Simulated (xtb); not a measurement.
**doublet C3H5ClGe+: levels of theory compared**

Wanted: a comparison of 3 runs (GFN2-xTB, GFN0-xTB, GFN1-xTB) of doublet C3H5ClGe+. 

The calculation is run with xtb 6.7.1.

14 further runs of the same task are left out: 14 set aside as unsound or not needed.

## (1) Starting point

C3H5ClGe+: 10 atoms, total charge +1, spin state doublet. SMILES of the parent species: `[Cl][GeH]1[CH]=C[CH2]1`. Geometry: a GFN2-xTB relaxation, a rough one for these elements and not checked as a minimum. That shape belongs to the parent species and isn't relaxed for this state.

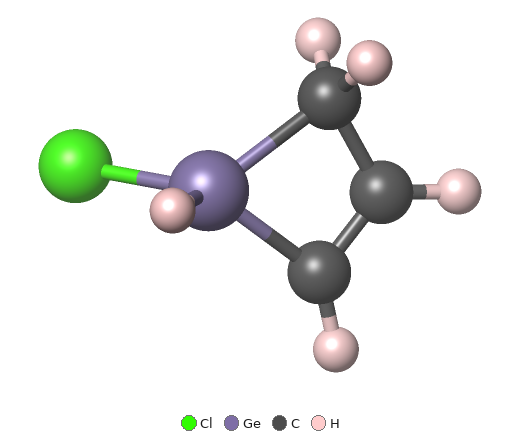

The structure, seen from a chosen angle (chlorine green, germanium purple, carbon dark grey, hydrogen pink).

## (2) Energy and forces at GFN2-xTB (run 1)

File .CHRG:

```
1
```

File .UHF:

```
1
```

File struc.xyz:

```xyz
10

Cl    -2.761440     0.340500     1.071800
Ge    -0.646810     0.438960     1.001120
C      0.328540    -1.193390     0.453850
C      0.725170    -0.651370    -0.697500
C      0.191570     0.746850    -0.823030
H     -0.203650     1.256670     2.226920
H      0.552640    -2.186400     0.807210
H      1.342180    -1.111650    -1.456410
H     -0.500670     0.861150    -1.657350
H      0.972460     1.498680    -0.926610
```

The run is started by

```bash
$ xtb struc.xyz --grad -P 1 > run.log 2> xtb.err
```

Output:

```text
* xtb version 6.7.1
[...]
          :  # basis functions                  37          :
[...]
          :  # electrons                        27          :
[...]
          :  Hamiltonian                  GFN2-xTB          :
[...]
          :  net charge                          1          :
          :  unpaired electrons                  1          :
[...]
   *** convergence criteria satisfied after 24 iterations ***
[...]
         ::                     SUMMARY                     ::
         :::::::::::::::::::::::::::::::::::::::::::::::::::::
         :: total energy             -14.915216054825 Eh    ::
         :: gradient norm              0.051420495720 Eh/a0 ::
         :: HOMO-LUMO gap              4.690482790519 eV    ::
         ::.................................................::
         :: SCC energy               -15.068015691550 Eh    ::
         :: -> isotropic ES            0.083827050863 Eh    ::
         :: -> anisotropic ES         -0.011234687078 Eh    ::
         :: -> anisotropic XC          0.005241536865 Eh    ::
         :: -> dispersion             -0.005808199349 Eh    ::
         :: repulsion energy           0.152799636725 Eh    ::
         :: add. restraining           0.000000000000 Eh    ::
         :: total charge               1.000000000001 e     ::
         :::::::::::::::::::::::::::::::::::::::::::::::::::::
[...]
        14        1.2628           -0.6085131             -16.5585 (HOMO)
        15                         -0.4361411             -11.8680 (LUMO)
[...]
     #   Z          covCN         q      C6AA      α(0)
     1  17 Cl       0.816     0.118    95.647    14.961
     2  32 Ge       3.973     0.265   166.088    23.126
     3   6 C        2.833    -0.033    28.815     8.797
     4   6 C        3.355     0.010    24.940     7.856
     5   6 C        3.740    -0.078    22.068     6.703
     6   1 H        0.927     0.147     1.415     1.860
     7   1 H        0.926     0.155     1.356     1.821
     8   1 H        0.926     0.142     1.450     1.883
     9   1 H        0.925     0.132     1.520     1.928
    10   1 H        0.925     0.142     1.444     1.879
[...]
molecular dipole:
                 x           y           z       tot (Debye)
 q only:       -0.371       0.275       0.621
   full:       -0.633       0.219       0.585       2.260
molecular quadrupole (traceless):
[...]
          | TOTAL ENERGY              -14.915216054825 Eh   |
          | GRADIENT NORM               0.051420495720 Eh/α |
          | HOMO-LUMO GAP               4.690482790519 eV   |
           -------------------------------------------------
[...]
```

Standard error:

```text
normal termination of xtb
```

It took 0.033 s on 1 thread of Intel Xeon Platinum 8488C (Sapphire Rapids), shared host.

## (3) Energy and forces at GFN0-xTB (run 2)

File detailed.inp:

```
$chrg 1
$spin 1
$end
```

File in.coord:

```
$coord angs
    -2.7614400     0.3405000     1.0718000  Cl
    -0.6468100     0.4389600     1.0011200  Ge
     0.3285400    -1.1933900     0.4538500  C
     0.7251700    -0.6513700    -0.6975000  C
     0.1915700     0.7468500    -0.8230300  C
    -0.2036500     1.2566700     2.2269200  H
     0.5526400    -2.1864000     0.8072100  H
     1.3421800    -1.1116500    -1.4564100  H
    -0.5006700     0.8611500    -1.6573500  H
     0.9724600     1.4986800    -0.9266100  H
$end
```

The run is started by

```bash
$ xtb in.coord --grad --gfn 0 --input detailed.inp | tee out.txt
```

Output:

```text
* xtb version 6.7.1
[...]
          :  # basis functions                  42          :
[...]
          :  # electrons                        27          :
[...]
 Zeroth order Hamiltonian       ...        0 min,  0.000 sec ( 11.017%)
[...]
         ::                     SUMMARY                     ::
         :::::::::::::::::::::::::::::::::::::::::::::::::::::
         :: total energy             -13.639930209038 Eh    ::
         :: gradient norm              0.050078613156 Eh/a0 ::
         :: HOMO-LUMO gap              4.454379944497 eV    ::
         ::.................................................::
         :: H0 energy                -15.057989623567 Eh    ::
         :: repulsion energy           0.165291962668 Eh    ::
         :: electrostat energy         1.255239239797 Eh    ::
         :: -> Gsolv                   0.000000000000 Eh    ::
         ::    -> Gsasa                0.000000000000 Eh    ::
         ::    -> Gshift               0.000000000000 Eh    ::
         :: dispersion energy         -0.002471787936 Eh    ::
         :: short-range corr.          0.000000000000 Eh    ::
         :: add. restraining           0.000000000000 Eh    ::
         :: total charge               1.000000000000 e     ::
         :::::::::::::::::::::::::::::::::::::::::::::::::::::
[...]
        14        1.0038           -0.4302501             -11.7077 (HOMO)
        15                         -0.2665546              -7.2533 (LUMO)
[...]
     #   Z          covCN         q      C6AA      α(0)
     1  17 Cl       0.816    -0.101   100.271    15.306
     2  32 Ge       3.973     0.708   172.052    23.383
     3   6 C        2.833    -0.299    38.282    10.107
     4   6 C        3.355     0.082    25.221     7.903
     5   6 C        3.740    -0.399    32.728     8.260
     6   1 H        0.927     0.035     2.520     2.482
     7   1 H        0.926     0.280     0.769     1.372
     8   1 H        0.926     0.194     1.127     1.660
     9   1 H        0.925     0.252     0.870     1.459
    10   1 H        0.925     0.247     0.887     1.473
[...]
          | TOTAL ENERGY              -13.639930209038 Eh   |
          | GRADIENT NORM               0.050078613156 Eh/α |
          | HOMO-LUMO GAP               4.454379944497 eV   |
           -------------------------------------------------
[...]
```

Standard error:

```text
normal termination of xtb
```

Wall time 0.025 s (1 thread of Intel Xeon Platinum 8488C (Sapphire Rapids), shared host).

## (4) Energy and gradient at GFN1-xTB (run 3)

in.coord is that of step 3.

The run is started by

```bash
$ xtb in.coord --grad --chrg 1 --uhf 1 --gfn 1 > xtb.out
```

Output:

```text
* xtb version 6.7.1
[...]
          :  # basis functions                  42          :
[...]
          :  # electrons                        27          :
[...]
          :  Hamiltonian                  GFN1-xTB          :
[...]
          :  net charge                          1          :
          :  unpaired electrons                  1          :
[...]
   *** convergence criteria satisfied after 14 iterations ***
[...]
         ::                     SUMMARY                     ::
         :::::::::::::::::::::::::::::::::::::::::::::::::::::
         :: total energy             -14.411180056236 Eh    ::
         :: gradient norm              0.050618822897 Eh/a0 ::
         :: HOMO-LUMO gap              4.564989989887 eV    ::
         ::.................................................::
         :: SCC energy               -14.561760651073 Eh    ::
         :: -> electrostatic           0.102188767490 Eh    ::
         :: repulsion energy           0.154418436919 Eh    ::
         :: dispersion energy         -0.003837842083 Eh    ::
         :: halogen bond corr.         0.000000000000 Eh    ::
         :: add. restraining           0.000000000000 Eh    ::
         :: total charge               1.000000000000 e     ::
         :::::::::::::::::::::::::::::::::::::::::::::::::::::
[...]
        14        1.0533           -0.6228632             -16.9490 (HOMO)
        15                         -0.4551029             -12.3840 (LUMO)
[...]
     #   Z sym  total        # sym  WBO       # sym  WBO       # sym  WBO
 ---------------------------------------------------------------------------
     1  17 Cl   1.733 --     2 Ge   1.497
     2  32 Ge   3.970 --     1 Cl   1.497     6 H    0.846     3 C    0.751
                             5 C    0.692
     3   6 C    3.823 --     4 C    1.878     7 H    0.922     2 Ge   0.751
                             5 C    0.107
     4   6 C    3.965 --     3 C    1.878     5 C    1.024     8 H    0.949
     5   6 C    3.834 --     4 C    1.024     9 H    0.931    10 H    0.924
                             2 Ge   0.692     3 C    0.107
     6   1 H    0.983 --     2 Ge   0.846
     7   1 H    0.979 --     3 C    0.922
     8   1 H    0.984 --     4 C    0.949
     9   1 H    0.993 --     5 C    0.931
    10   1 H    0.988 --     5 C    0.924
[...]
          | TOTAL ENERGY              -14.411180056236 Eh   |
          | GRADIENT NORM               0.050618822897 Eh/α |
          | HOMO-LUMO GAP               4.564989989887 eV   |
           -------------------------------------------------
[...]
```

Standard error:

```text
normal termination of xtb
```

Wall time 0.033 s (1 thread of Intel Xeon Platinum 8488C (Sapphire Rapids), shared host).

## (5) All runs side by side

```
run     level  energy (Eh)  HOMO energy (eV)  LUMO energy (eV)  dispersion energy (kJ/mol)  wall time
  1  GFN2-xTB   -14.915216            -16.56            -11.87                      -15.25    0.033 s
  2  GFN0-xTB   -13.639930            -11.71             -7.25                       -6.49    0.025 s
  3  GFN1-xTB   -14.411180            -16.95            -12.38                      -10.08    0.033 s
```

## (6) Results

| quantity | value |
| --- | --- |
| run 3: total energy | -14.41118 Eh |
| run 3: HOMO energy (partly filled) | -16.95 eV |
| run 3: LUMO energy | -12.38 eV |
| run 3: dispersion energy | -10.08 kJ/mol |
| run 3: largest force on an atom | 1.897 eV/Å |

Force-field and semi-empirical energies have zeros of their own, so their totals don't compare. All runs together took 0.091 s, the longest 0.033 s.
